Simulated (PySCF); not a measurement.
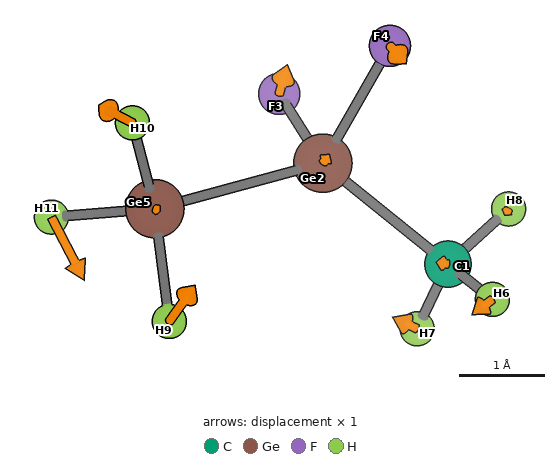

A relaxation of CH6F2Ge2. The starting structure is drawn; orange arrows show the displacements, at their true length. The two geometries are superimposed by the best rigid fit.

Style: ball-and-stick. Shown at a tilt.

The start comes from GFN2-xTB. Its atoms were then displaced at random by about 0.01 Å.

Theory: PBE0-D3(BJ)/def2-SVP geometry optimisation, gas phase in PySCF 2.14.0, density-fitted response routines. 

> What happened in the run?

Over 16 geometry steps the energy falls by 21.8 kJ/mol. The atom that moves furthest after the best rigid fit is H11 (0.86 Å). Largest moves by element: H 0.86 Å, F 0.46 Å, C 0.17 Å, Ge 0.16 Å. Near-neighbour distances that change, for instance: Ge5–H9 1.483 → 1.537 Å, C1–Ge2 1.983 → 1.930 Å, Ge5–H10 1.484 → 1.534 Å, Ge2–F3 1.778 → 1.743 Å. Bond angles that change, for instance: C1–Ge2–Ge5 129.2° → 122.2°, F3–Ge2–F4 98.5° → 103.6°, C1–Ge2–F3 103.8° → 107.4°. Among other motions, groups turn about Ge2–Ge5 by about 45°. Cost: 3.6 min on 1 thread of Arm Neoverse V2, with other jobs on the host.
